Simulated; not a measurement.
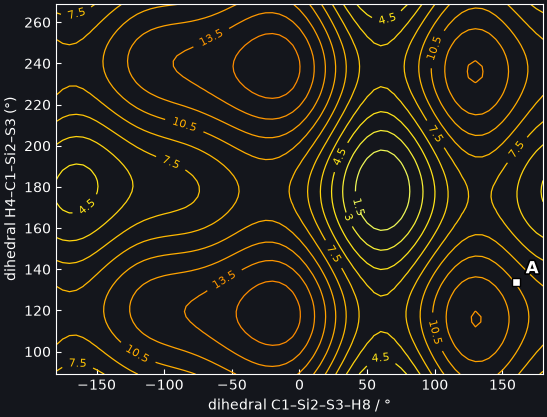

CH₅SSi, SMILES C[SiH]S, spin multiplicity 2. First axis: dihedral C1–Si2–S3–H8. Second axis: dihedral H4–C1–Si2–S3. Nothing is relaxed (all other coordinates rigid). Grid: 18 × 17 points. Points are written as (first, second). All energies are given in kJ/mol relative to the lowest grid point. The calculation used UHF/def2-TZVP.

In the figure: contour lines labelled in kJ/mol (none above 16.5), the point A. Between grid points the surface is interpolated.

### Is A at rest? If not, where is it pushed?

A, at (160°, 134.0°), is not a stationary point. The computed force is 0.099 kJ/mol for each degree towards larger values of dihedral C1–Si2–S3–H8 and 0.11 kJ/mol for each degree towards larger values of dihedral H4–C1–Si2–S3.

Time and hardware: the run behind this (8 atoms in its input) needed 33 min of wall time on one thread of Arm Neoverse N1. The host was shared, and the program was a development build.
